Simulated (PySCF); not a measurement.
NMR shielding calculation of ZnF3 (charge −1)

ZnF3, charge −1, computed with GIAO PBE0/aug-pcSseg-2 NMR shielding, non-relativistic, gas phase (PySCF 2.14.0).

The geometry comes from this level: PBE0-D3(BJ)/def2-TZVPD. Figures and captions count atoms from 1; the log counts them from 0 in places.

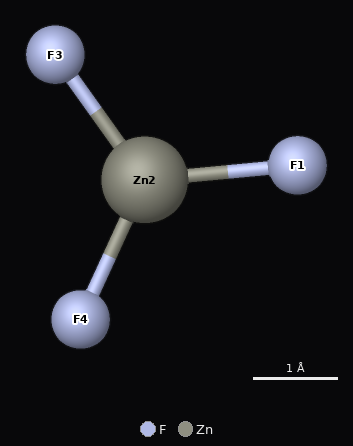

The structure as given in the input (ball-and-stick view, seen on its broad side; atoms are numbered from 1 in the order of the input). Sticks mark near contacts. Bond lengths as drawn: F–Zn 1.85 Å.

### Input
```
{"job": {"kind": "nmr", "xc": "PBE0", "basis": "aug-pcSseg-2", "pop": true}, "charge": -1, "multiplicity": 1, "parts": [{"atoms": "0-2", "charge": 0, "multiplicity": 1}, {"atoms": "3-3", "charge": -1, "multiplicity": 1}]}
F     -0.832903     0.432525    -1.442848
Zn     0.470744     0.505404    -0.137957
F      0.342070    -0.565881     1.360596
F      1.909207     1.646254    -0.329959
```

The first line tells a small driver script what to run in PySCF; the rest is the geometry in Å.

Launched with:
```bash
OMP_NUM_THREADS=1 python <driver script> task.json out
```

### The program's output
```
coarse grid: 23344 points
cycle   1  E = -2078.4561571213  dE = -4.765e-01  |g| = 1.541e+00  |ddm| = 1.495e+00
cycle   2  E = -2077.5452646136  dE =  9.109e-01  |g| = 3.132e+00  |ddm| = 1.837e+00
cycle   3  E = -2078.7490915509  dE = -1.204e+00  |g| = 4.210e-02  |ddm| = 1.288e+00
cycle   4  E = -2078.7491657299  dE = -7.418e-05  |g| = 5.303e-02  |ddm| = 4.486e-02
cycle   5  E = -2078.7494360570  dE = -2.703e-04  |g| = 5.636e-03  |ddm| = 1.364e-02
cycle   6  E = -2078.7494395207  dE = -3.464e-06  |g| = 3.564e-04  |ddm| = 2.545e-03
final grid: 47856 points
cycle   7  E = -2078.7493709073  dE = -1.047e-06  |g| = 4.905e-04  |ddm| = 3.457e-03
cycle   8  E = -2078.7493708703  dE =  3.705e-08  |g| = 7.239e-04  |ddm| = 4.315e-04
cycle   9  E = -2078.7493709339  dE = -6.362e-08  |g| = 5.310e-05  |ddm| = 2.525e-04
cycle  10  E = -2078.7493709342  dE = -2.951e-10  |g| = 2.920e-05  |ddm| = 2.665e-05
converged SCF energy = -2078.7493709342

GIAO shielding tensors (ppm)
atom      isotropic    diamagn.    paramagn.     s11        s22        s33       span
  0 F      449.794     460.566     -10.771    423.190    462.553    463.640     40.450
  1 Zn    1698.964    2525.763    -826.799   1438.112   1828.081   1830.700    392.589
  2 F      449.551     460.483     -10.932    422.906    462.141    463.606     40.700
  3 F      449.590     461.118     -11.529    422.975    462.209    463.585     40.610

== part 1 alone, relaxed ==
coarse grid: 18040 points
cycle   1  E = -1978.6025480340  dE = -2.595e-01  |g| = 1.480e+00  |ddm| = 1.627e+00
cycle   2  E = -1977.7780318590  dE =  8.245e-01  |g| = 3.128e+00  |ddm| = 1.991e+00
cycle   3  E = -1978.8308573818  dE = -1.053e+00  |g| = 1.415e-01  |ddm| = 1.427e+00
cycle   4  E = -1978.8297546118  dE =  1.103e-03  |g| = 1.832e-01  |ddm| = 1.212e-01
cycle   5  E = -1978.8331505005  dE = -3.396e-03  |g| = 1.132e-02  |ddm| = 5.539e-02
cycle   6  E = -1978.8331625437  dE = -1.204e-05  |g| = 8.460e-04  |ddm| = 3.907e-03
cycle   7  E = -1978.8331626623  dE = -1.186e-07  |g| = 1.429e-04  |ddm| = 7.877e-04
final grid: 36248 points
cycle   8  E = -1978.8332321046  dE = -2.481e-07  |g| = 1.765e-04  |ddm| = 1.374e-03
cycle   9  E = -1978.8332320979  dE =  6.693e-09  |g| = 3.075e-04  |ddm| = 2.010e-04
cycle  10  E = -1978.8332321083  dE = -1.037e-08  |g| = 3.273e-05  |ddm| = 1.186e-04
cycle  11  E = -1978.8332321083  dE = -1.319e-11  |g| = 2.220e-05  |ddm| = 1.362e-05
converged SCF energy = -1978.8332321083

GIAO shielding tensors (ppm)
atom      isotropic    diamagn.    paramagn.     s11        s22        s33       span
  0 F      450.478     455.470      -4.991    430.660    430.660    490.114     59.454
  1 Zn    1736.803    2521.779    -784.976   1342.488   1342.491   2525.430   1182.942
  2 F      450.472     455.470      -4.998    430.650    430.651    490.114     59.463

== part 2 alone, relaxed ==
coarse grid: 1088 points
cycle   1  E = -99.6515773739  dE = -8.226e-02  |g| = 8.618e-01  |ddm| = 2.596e-01
cycle   2  E = -97.4414101161  dE =  2.210e+00  |g| = 3.370e+00  |ddm| = 2.048e+00
cycle   3  E = -99.7953725305  dE = -2.354e+00  |g| = 9.311e-02  |ddm| = 1.827e+00
cycle   4  E = -99.7957598057  dE = -3.873e-04  |g| = 6.133e-02  |ddm| = 6.435e-02
cycle   5  E = -99.7963306211  dE = -5.708e-04  |g| = 1.178e-02  |ddm| = 1.736e-02
cycle   6  E = -99.7963525579  dE = -2.194e-05  |g| = 1.154e-03  |ddm| = 3.805e-03
cycle   7  E = -99.7963527718  dE = -2.139e-07  |g| = 2.733e-05  |ddm| = 4.254e-04
final grid: 11608 points
cycle   8  E = -99.7948701590  dE = -5.758e-06  |g| = 5.680e-04  |ddm| = 3.824e-03
cycle   9  E = -99.7948701357  dE =  2.335e-08  |g| = 6.011e-04  |ddm| = 3.248e-04
cycle  10  E = -99.7948701782  dE = -4.252e-08  |g| = 2.737e-04  |ddm| = 3.075e-04
cycle  11  E = -99.7948701900  dE = -1.184e-08  |g| = 1.360e-05  |ddm| = 1.077e-04
cycle  12  E = -99.7948701901  dE = -3.268e-11  |g| = 3.311e-07  |ddm| = 5.736e-06
converged SCF energy = -99.7948701901

GIAO shielding tensors (ppm)
atom      isotropic    diamagn.    paramagn.     s11        s22        s33       span
  0 F      479.865     479.865      -0.000    479.865    479.865    479.865      0.000
```

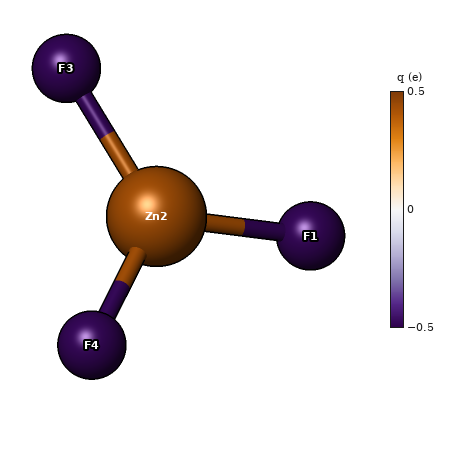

Hirshfeld charges, as the colour of each atom (ball-and-stick view, seen at a tilt; atoms are numbered from 1 in the order of the input). By element: F −0.48 and Zn +0.44 e.

### Results in brief

- outcome: converged
- total energy: −2078.749371 hartree
- HOMO: −4.10 eV
- LUMO: 3.25 eV
- isotropic shielding, F: 449.6 to 449.8 ppm
- isotropic shielding, Zn: 1699.0 ppm
- hardware: 1 CPU thread, shared host
- wall time: 33 s
- peak memory: 0.87 GiB

Hardware used: one thread of AMD EPYC 7B13. The machine was shared with other jobs.
